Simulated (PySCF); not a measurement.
# C$_{5}$H$_{9}$AlOS: what the fields show

The calculation's input:

```
{"job": {"kind": "uv", "xc": "CAM-B3LYP", "basis": "def2-SVPD", "nstates": 8, "ntriplets": 3}, "charge": 0, "multiplicity": 1}
C      2.671664    -0.942277     0.193029
O      1.696008    -0.162841    -0.432976
Al     0.561853     0.736464    -1.211401
C     -1.118979     1.367353    -0.286877
C     -1.412651     1.059826     1.179586
C     -1.282069    -0.426225     1.325087
C     -1.441222    -1.126547     0.211744
S     -1.731589    -0.162486    -1.230066
H      2.777737    -1.896211    -0.327838
H      3.631665    -0.420837     0.174448
H      2.389584    -1.133626     1.230671
H      0.715431     1.043247    -2.689623
H     -1.716255     2.202718    -0.659485
H     -2.428700     1.357401     1.477754
H     -0.706700     1.588082     1.825008
H     -1.147687    -0.875965     2.295794
H     -1.465087    -2.196045     0.108515
```

Launched as:

```sh
OMP_NUM_THREADS=1 python probes_run.py task.json out
```

Geometry: GFN2-xTB.

Computed with CAM-B3LYP/def2-SVPD, SCF density, gas phase in PySCF 2.14.0.

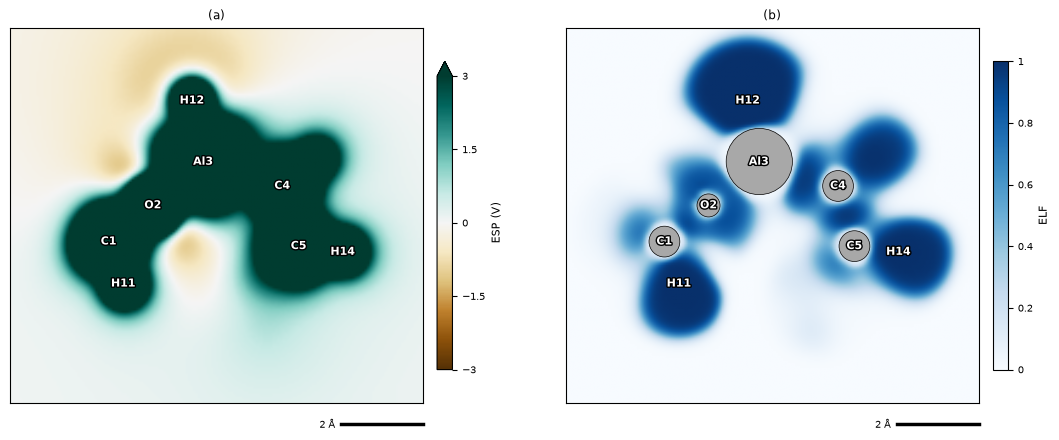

Figure 1. (a) molecular electrostatic potential; (b) electron localisation function on the plane of atoms Al3, C4 and C5. Grey discs cover the atomic cores in the ELF map.

What do the fields say about this system?

Atoms in the plane: C, O, Al and H.
C–O (1.40 Å): the ELF peaks at about 0.90 between the atoms: a polar covalent bond.
Al–O (1.64 Å): the ELF peaks at about 0.80 in the valence shell of O, 0.6 Å from its nucleus, and is about 0.30 at the midpoint.
C–Al (2.02 Å): the ELF peaks at about 0.95 between the atoms (a polar covalent bond).
C–H (1.09 Å): the ELF climbs to about 1 towards the hydrogen, as it does in any bond to H (an ordinary covalent bond to hydrogen).
The ELF also peaks beside O2, away from the bonds: lone-pair regions.
In this plane, outside the dense part of the molecule, the potential is most negative (−1.1 V) near O2.

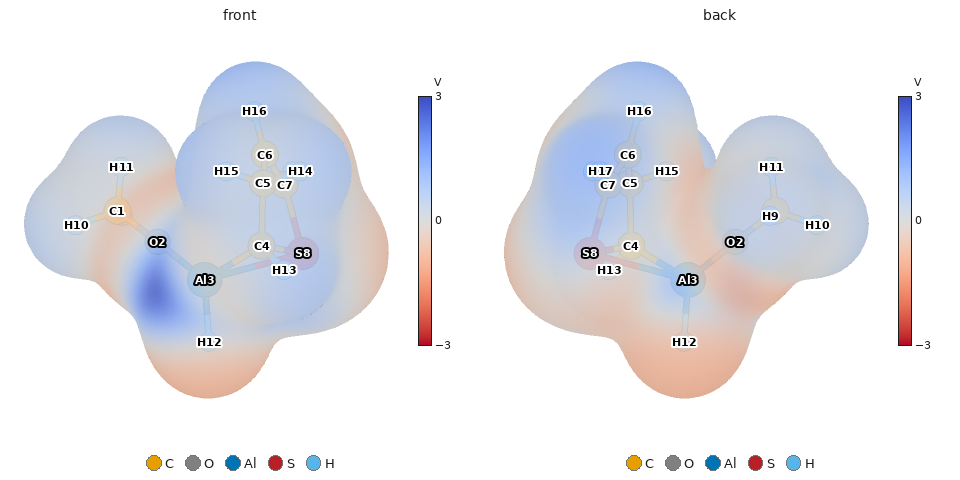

Figure 2. The electrostatic potential painted on the density surface at 0.002 e/bohr³, seen from the front and from behind; red is negative and blue positive.

Describe the electrostatic potential map.

The most negative region (about −0.9 V, or −21 kcal/mol for a unit charge) lies over H12, the most positive (about +2.2 V, or +51 kcal/mol for a unit charge) over Al3.

How polar is the molecule by this calculation?

Its dipole moment is 2.42 D.

Cost: the TDDFT CAM-B3LYP/def2-SVPD run behind this (17 atoms in its input) needed 2.3 min of wall time on one thread of Arm Neoverse N1, with a peak memory of 1.2 GiB. The host was shared with other jobs.
